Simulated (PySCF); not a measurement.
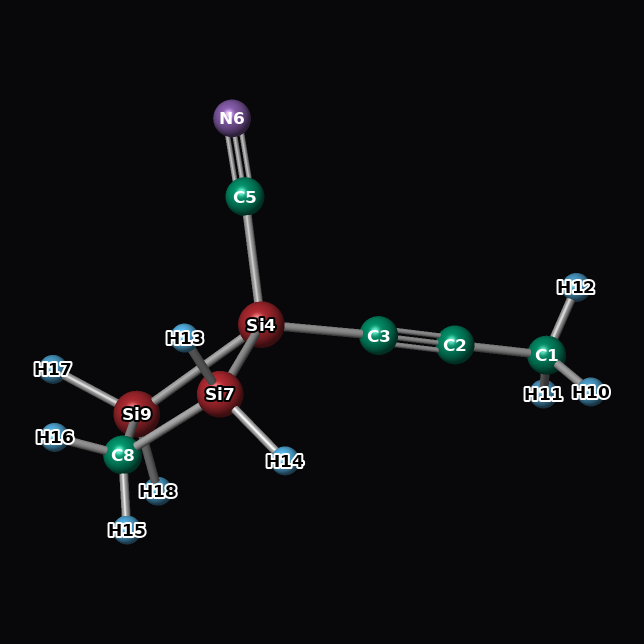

Computed geometry: GFN2-xTB optimisation. No frequency run is at hand to confirm it as a minimum. Electric field gradients from the ground-state density, PBE0/pcSseg-1 (PySCF 2.14.0), non-relativistic apart from any core potentials.

Give the largest field-gradient component, the quadrupole coupling constant and the asymmetry for 14N at N6 (Q = 20.44 mb), 2H at H10 (Q = 2.86 mb), 2H at H11 (Q = 2.86 mb).

```csv
atom,V_zz (a.u.),e²qQ/h (MHz),η
N6,−1.124,−5.40,0.00
H10,0.307,0.206,0.03
H11,0.307,0.206,0.03
```

The geometry is semi-empirical. Around Si such bond lengths and angles can be off by a tenth of an ångström or more and by several degrees, and values that hang on the shape move with them.

Time and hardware: the PBE0/pcSseg-1 NMR shielding run behind this (18 atoms in its input) took 56 s on one thread of Arm Neoverse V2, with a peak memory of 1 GiB. The host was shared, so the time is rough.
